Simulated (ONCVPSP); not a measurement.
Input of ONCVPSP 4.0.1:

```
# ATOM AND REFERENCE CONFIGURATION
# atsym  z   nc   nv     iexc    psfile
  Es 99.00   14    4        3      upf
#
#   n    l    f
    1    0    2.00
    2    0    2.00
    2    1    6.00
    3    0    2.00
    3    1    6.00
    3    2   10.00
    4    0    2.00
    4    1    6.00
    4    2   10.00
    4    3   14.00
    5    0    2.00
    5    1    6.00
    5    2   10.00
    5    3   10.00
    6    0    2.00
    6    1    6.00
    6    2    1.00
    7    0    1.00
#
# PSEUDOPOTENTIAL AND OPTIMIZATION
# lmax
    2
#
#   l,   rc,      ep,       ncon, nbas, qcut
    0    1.90    0.00    3    7    7.30
    1    1.85    0.00    4    8    4.10
    2    2.65    0.00    3    7    3.80
#
# LOCAL POTENTIAL
# lloc, lpopt,  rc(5),   dvloc0
    4    2    1.75    0.00
#
# VANDERBILT-KLEINMAN-BYLANDER PROJECTORs
# l, nproj, debl
    0    2    2.60
    1    2    2.30
    2    3    1.20
#
# MODEL CORE CHARGE
# icmod, fcfact, rcfact
    3    2.50    1.70
#
# LOG DERIVATIVE ANALYSIS
# epsh1, epsh2, depsh
   -4.00    5.00    0.02
#
# OUTPUT GRID
# rlmax, drl
    6.00    0.01
#
# TEST CONFIGURATIONS
# ncnf
    4
# nvcnf
#   n    l    f
    4
    6    0    2.00
    6    1    6.00
    6    2    1.00
    7    0    2.00
#
    4
    6    0    2.00
    6    1    6.00
    6    2    1.00
    7    0    0.00
#
    4
    6    0    2.00
    6    1    6.00
    6    2    0.00
    7    0    0.00
#
    5
    6    0    2.00
    6    1    6.00
    6    2    1.00
    7    0    1.00
    7    1    1.00
#
```

Launched with:
```bash
oncvpsp.x < Es.dat > Es.out
```

Functional and relativity: LDA (Perdew-Zunger), scalar-relativistic.

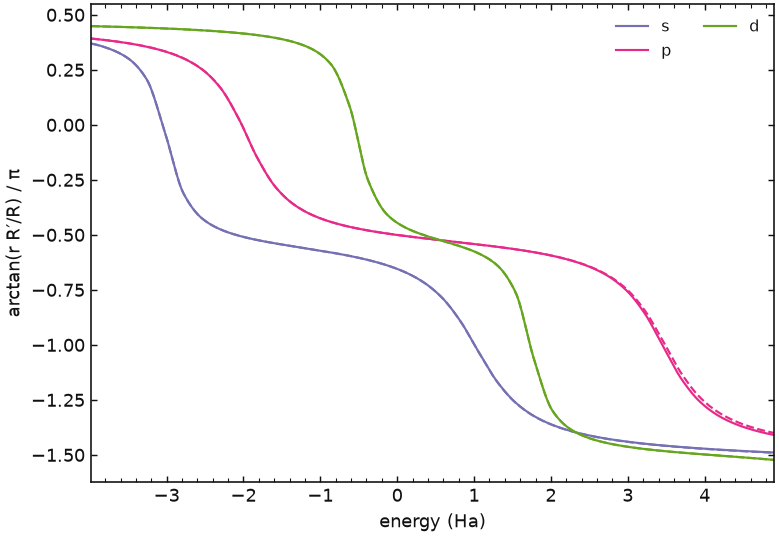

Unwrapped phase arctan(r R′/R) in units of π against energy, all-electron (solid) and pseudo (dashed); the pseudo phase is matched to the all-electron one at the reference energy. Here R(r) is the radial function.

### List the energies at which the logarithmic derivative diverges. (There the phase passes a half-integer multiple of π.)

s: all-electron at -2.1 Ha, pseudo at -2.1 Ha; p: all-electron at -0.0 Ha, pseudo at -0.0 Ha; d: all-electron at 0.3 and 4.1 Ha, pseudo at 0.3 and 4.1 Ha.

### How far from the reference energy is each channel transferable, at a tolerance of 0.05 rad?

s: over the whole range drawn; p: up to about 3.3 Ha; d: over the whole range drawn.

The ONCVPSP run behind this took 5.3 s of wall time on one thread (processor not recorded).
